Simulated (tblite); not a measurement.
## Saddle-point search, with input and output: C5H7FSi

- system: C5H7FSi
- method: GFN2-xTB saddle search (eigenvector following) and harmonic vibrations, gas phase (tblite 0.8.0)

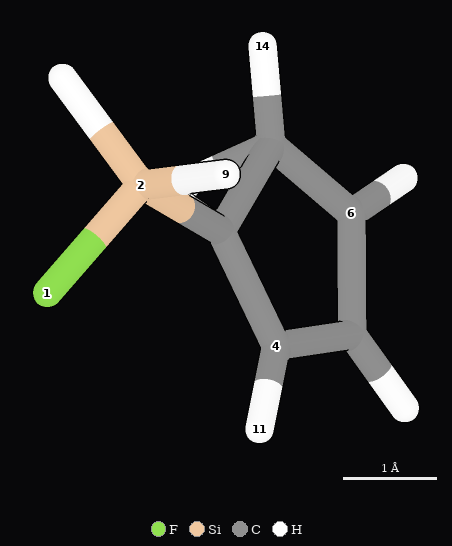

Fig. 1: The structure as given in the input (stick view, seen at a tilt; atoms are numbered from 1 in the order of the input). Bond lengths as drawn: C–C 1.38 to 1.51 Å, C–H 1.07 to 1.28 Å, C–Si 1.86 Å, F–Si 1.61 Å and H–Si 1.45 to 1.46 Å.

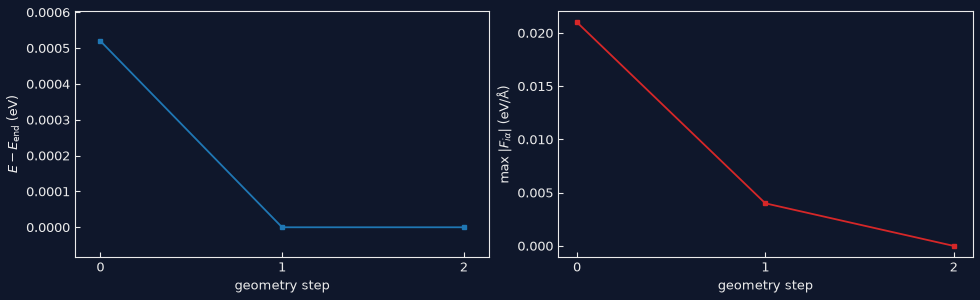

Fig. 2: Progress of the saddle-point search, step by step (steps are counted from 0).

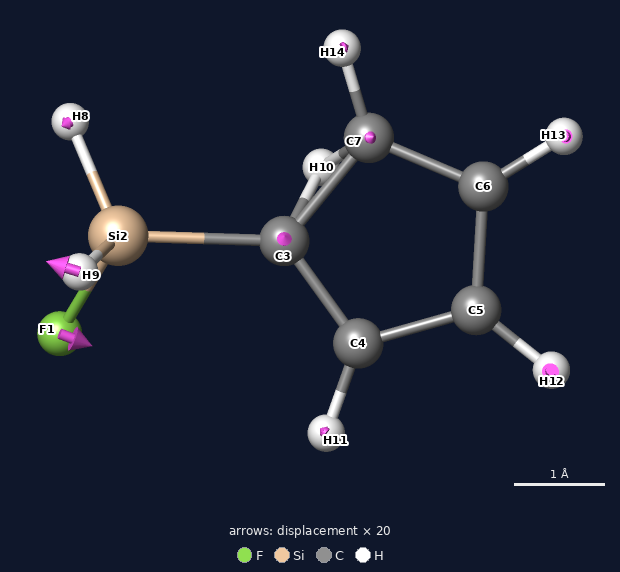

Fig. 3: The starting structure with the displacements as pink arrows, magnified 20 times (ball-and-stick view, seen on its broad side). The two geometries are laid on each other by the best rigid fit. The energy falls by 0.001 eV in 2 geometry steps. The largest force component goes from 0.021 to under 0.0001 eV/Å. The largest moves after the best rigid fit, 0.020 Å, are those of F1 and H9. Largest moves by element: F 0.020 Å, H 0.020 Å, C 0.007 Å, Si 0.003 Å. (Atoms are counted from 1 in the order of the input.)

The input and output of the run follow.

### Input
```
{"job": {"xc": "GFN2-xTB", "basis": "xTB", "kind": "saddle"}, "charge": 0, "multiplicity": 1}
F      2.858044    -1.367423    -0.013767
Si     2.191077     0.098516     0.063569
C      0.336340    -0.096011     0.069149
C     -0.445435    -0.903069    -0.783954
C     -1.769828    -0.519452    -0.706347
C     -1.898302     0.555108     0.168981
C     -0.646226     0.856523     0.699096
H      2.663763     0.642727     1.331642
H      2.674503     0.784752    -1.123801
H     -0.133868    -0.174400     1.256245
H     -0.053733    -1.700687    -1.387405
H     -2.582286    -0.974599    -1.243938
H     -2.814269     1.064448     0.407713
H     -0.379781     1.733567     1.262818
```

The first line tells a small driver script what to run in tblite; the rest is the geometry in Å.

Run as:
```bash
OMP_NUM_THREADS=1 python <driver script> task.json out
```

### The program's output
```
step      E/eV     max force
  0    -563.75430   0.0251
  1    -563.75482   0.0041
  2    -563.75482   0.0000
lowest wavenumbers (cm-1): -1096.0 29.8 112.0 186.4 242.4 456.2
```

### Trajectory as extended XYZ (Å, eV, eV/Å), 3 frames, from step=0 to step=2
```
14
Properties=species:S:1:pos:R:3:forces:R:3 step=0 energy=-563.75430
F     2.8580   -1.3674   -0.0138   -0.0110  -0.0120   0.0010
Si    2.1911    0.0985    0.0636    0.0140   0.0010  -0.0060
C     0.3363   -0.0960    0.0691   -0.0020   0.0130  -0.0030
C    -0.4454   -0.9031   -0.7840   -0.0100   0.0000   0.0030
C    -1.7698   -0.5195   -0.7063   -0.0060   0.0200  -0.0140
C    -1.8983    0.5551    0.1690   -0.0060   0.0040   0.0070
C    -0.6462    0.8565    0.6991   -0.0050   0.0000  -0.0100
H     2.6638    0.6427    1.3316    0.0020   0.0080  -0.0110
H     2.6745    0.7848   -1.1238    0.0190   0.0140   0.0060
H    -0.1339   -0.1744    1.2562   -0.0180  -0.0030   0.0120
H    -0.0537   -1.7007   -1.3874    0.0060  -0.0080   0.0060
H    -2.5823   -0.9746   -1.2439    0.0050  -0.0120   0.0070
H    -2.8143    1.0644    0.4077    0.0090  -0.0040   0.0040
H    -0.3798    1.7336    1.2628    0.0020  -0.0210  -0.0020
14
Properties=species:S:1:pos:R:3:forces:R:3 step=1 energy=-563.75482
F     2.8393   -1.3754   -0.0183   -0.0010   0.0040   0.0000
Si    2.1925    0.0998    0.0612    0.0020  -0.0020  -0.0020
C     0.3362   -0.0893    0.0669    0.0000   0.0000   0.0000
C    -0.4445   -0.9002   -0.7844    0.0000   0.0000   0.0000
C    -1.7697   -0.5200   -0.7064   -0.0010   0.0000   0.0000
C    -1.9006    0.5546    0.1689    0.0000   0.0000   0.0000
C    -0.6488    0.8599    0.6964    0.0000   0.0000   0.0000
H     2.6692    0.6413    1.3288    0.0000   0.0000   0.0000
H     2.6932    0.7896   -1.1175   -0.0010  -0.0010   0.0020
H    -0.1341   -0.1725    1.2531    0.0000   0.0000   0.0000
H    -0.0503   -1.6994   -1.3844    0.0000   0.0000   0.0000
H    -2.5811   -0.9828   -1.2390    0.0010   0.0010   0.0010
H    -2.8175    1.0602    0.4109    0.0000   0.0000   0.0000
H    -0.3836    1.7342    1.2640    0.0000   0.0000   0.0000
14
Properties=species:S:1:pos:R:3:forces:R:3 step=2 energy=-563.75482
F     2.8398   -1.3751   -0.0171    0.0000   0.0000   0.0000
Si    2.1925    0.0998    0.0611    0.0000   0.0000   0.0000
C     0.3362   -0.0894    0.0668    0.0000   0.0000   0.0000
C    -0.4446   -0.9001   -0.7847    0.0000   0.0000   0.0000
C    -1.7698   -0.5198   -0.7066    0.0000   0.0000   0.0000
C    -1.9006    0.5545    0.1691    0.0000   0.0000   0.0000
C    -0.6488    0.8597    0.6966    0.0000   0.0000   0.0000
H     2.6688    0.6424    1.3284    0.0000   0.0000   0.0000
H     2.6931    0.7885   -1.1181    0.0000   0.0000   0.0000
H    -0.1341   -0.1729    1.2530    0.0000   0.0000   0.0000
H    -0.0505   -1.6991   -1.3849    0.0000   0.0000   0.0000
H    -2.5812   -0.9824   -1.2393    0.0000   0.0000   0.0000
H    -2.8174    1.0602    0.4112    0.0000   0.0000   0.0000
H    -0.3835    1.7338    1.2645    0.0000   0.0000   0.0000
```

### Key numbers

- outcome: converged
- total energy: −563.7548 eV
- point group: C1
- hardware: 1 CPU thread, shared host
- wall time: 1.9 s
- peak memory: 0.2 GiB

Hardware used: one thread of Arm Neoverse V1. The machine was shared with other jobs.
